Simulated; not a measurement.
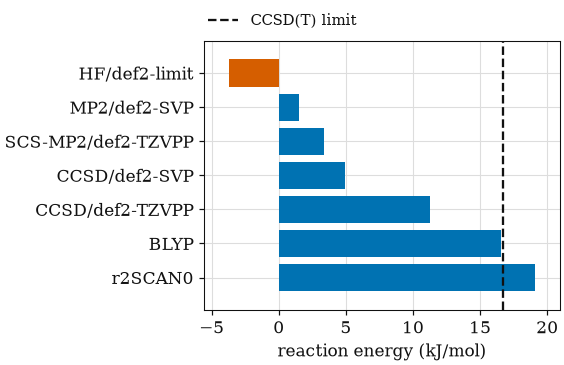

Electronic reaction energy of GeSiH₆O (O[SiH2][GeH3]) + NH₃ (N) → GeNH₅ ([NH2][GeH3]) + SiH₄O (O[SiH3]) (SMILES in brackets) at several levels (functionals in def2-TZVPP unless a basis is named), isolated molecules at PBE0-D4 triple-zeta geometries, minima by their frequencies, no zero-point or thermal terms. The line is frozen-core CCSD(T) at the basis limit (MP2 extrapolated from triple and quadruple zeta, plus CCSD(T) less MP2 in a smaller set). The distance of MP2/def2-SVP, SCS-MP2/def2-TZVPP, CCSD/def2-SVP and CCSD/def2-TZVPP to the limit includes basis error. The limit lies 4.2 kJ/mol from CCSD(T)/def2-TZVPP, so the line itself is uncertain by a part of that.

What do zero-point energy and temperature add?

Answer. Zero-point change −3.5 kJ/mol; at 298.15 K and 1 bar the CCSD(T) limit plus thermal terms gives an enthalpy of reaction of 10.1 and a free energy of 8.2 kJ/mol (harmonic PBE0-D4 modes, ideal gas).

Give the values.

Answer.
```csv
level,kJ/mol,less CCSD(T) limit
HF/def2-limit,−3.7,−20.4
MP2/def2-SVP,1.5,−15.2
SCS-MP2/def2-TZVPP,3.4,−13.3
CCSD/def2-SVP,4.9,−11.8
CCSD/def2-TZVPP,11.3,−5.5
BLYP,16.6,−0.1
r2SCAN0,19.1,2.4
CCSD(T) limit,16.7,0.0
```

Caveats: no scalar relativity up to krypton; outer-core shells are correlated without core-valence functions, which makes the correlated values less sure.
